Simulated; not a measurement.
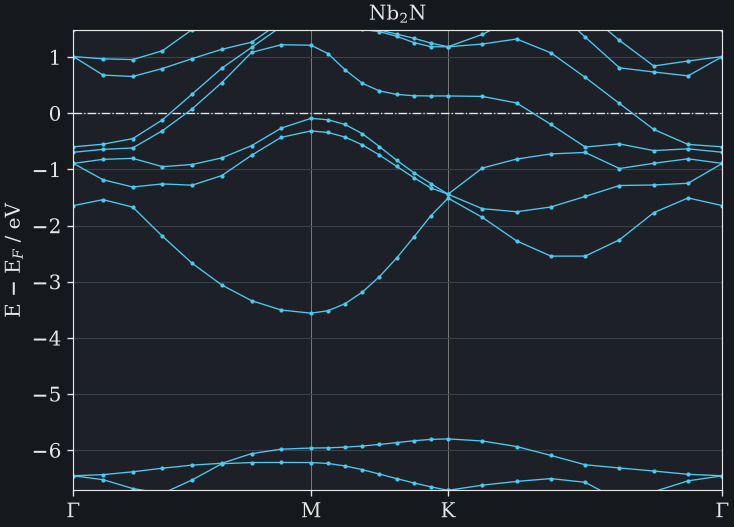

Band structure. Energies are counted from the Fermi level.

Structure: Nb2N (slab), 3 atoms in the cell, M2X type, in a field of 0.35 V/Å along the normal.

DFT PBE+D3(BJ), scalar-relativistic, plane waves, PAW, no spin polarisation, 18×18×1 k mesh, 420 eV cutoff, Gaussian smearing of 0.1 eV.

### Is there a gap at the Fermi level?

A metal: 2 bands cross the Fermi level along this path.

### Which levels at K lie nearest to the Fermi level?

At K the nearest levels lie 1.44 eV below and 0.31 eV above the Fermi level.

The electron count is odd and the run has no spin polarisation, so a magnetic state may lie lower.

Cost: the PBE+D3(BJ) single point behind this took 42 s of wall time on one thread of Intel Xeon Platinum 8259CL (Skylake/Cascade Lake). Shared host; development build.
